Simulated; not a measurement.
## Single-point calculation of B2Cl4 (charge −1)

- system: B2Cl4 (13701-67-2), charge −1, multiplicity 2
- method: HSE06/aug-cc-pVDZ, UKS

The geometry is that of the parent species in another charge or spin state. The geometry comes from this level: PBE0-D4/def2-TZVP.

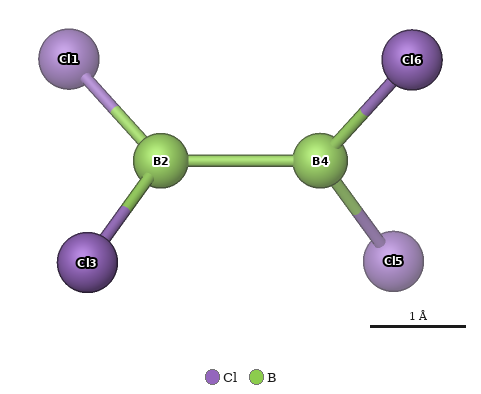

Fig. 1: The structure (ball-and-stick view, seen on its broad side; atoms are numbered from 1 in the order of the input).

The input
```yaml
crystal:
  periodic: [false, false, false]
  atoms:
    - symbol: Cl
      position_ang: [-1.123640, -1.972940, -0.236680]
    - symbol: B
      position_ang: [-0.193100, -0.677670, 0.461210]
    - symbol: Cl
      position_ang: [0.337080, -0.788660, 2.115680]
    - symbol: B
      position_ang: [0.193010, 0.677780, -0.461090]
    - symbol: Cl
      position_ang: [1.665160, 0.711950, -1.389680]
    - symbol: Cl
      position_ang: [-0.878510, 2.049540, -0.489430]
basis:
  gaussian: {orbitals: aug-cc-pVDZ}
hamiltonian: {xc: {name: HSE06}}
total_charge: -1
scf: {lower_state_search: standard}
magnetization: {spin_polarized: true, initial_magnetization: 1}
```

Hardware: 1 thread of Arm Neoverse V2, 24 GiB of memory available, shared host.

Command:
```bash
dft run input.yaml --threads 1 --pin off --max-ram 3480MiB --events-out events.jsonl --progress --plain --runs-dir runs
```

What the program printed
```
Functional definition: HSE06
  name "HSE06"
  parameter a = 0.25
  parameter omega = 0.11/bohr
  exchange = pbe_x - a*pbe_x_sr(omega) + a*exact_x_sr(omega)
  correlation = pbe_c
1524 factors; integrals over basis functions are off by at most 4.9e-4 eV
167 factors; integrals over basis functions are off by at most 6.3e-7 eV
mean field evaluation 1: about -51427.2313 eV, gradient 1.9e1 eV
mean field evaluation 2: about -51418.6194 eV, gradient 3.9e1 eV
mean field evaluation 4: about -51429.4165 eV, gradient 3.3e0 eV
mean field evaluation 8: about -51429.5586 eV, gradient 4.5e-1 eV
mean field evaluation 16: about -51429.5604 eV, gradient 5.3e-3 eV
mean field evaluation 32: about -51427.3251 eV, gradient 1.0e1 eV
mean field -51429.56037604 eV, -1890.0014836114 hartree, gradient 9.4e-6 eV, S^2 0.754328; 6 other end points of the search recorded, 0 dependent functions left out
reference -51429.56044804 eV, -1890.0014862574 hartree; 40, 39 occupied and 114, 115 virtual orbitals, 1524 factors
Total energy: -51429.56044804 eV, -1890.0014862574 hartree
```

Summary

| quantity | value |
| --- | --- |
| outcome | converged |
| total energy | −1890.001486 hartree |
| basis functions | 154 |
| ⟨S²⟩ | 0.754 |
| SCF solution under orbital rotations | stable |
| wall time | 51 s |
| peak memory | 0.85 GiB |
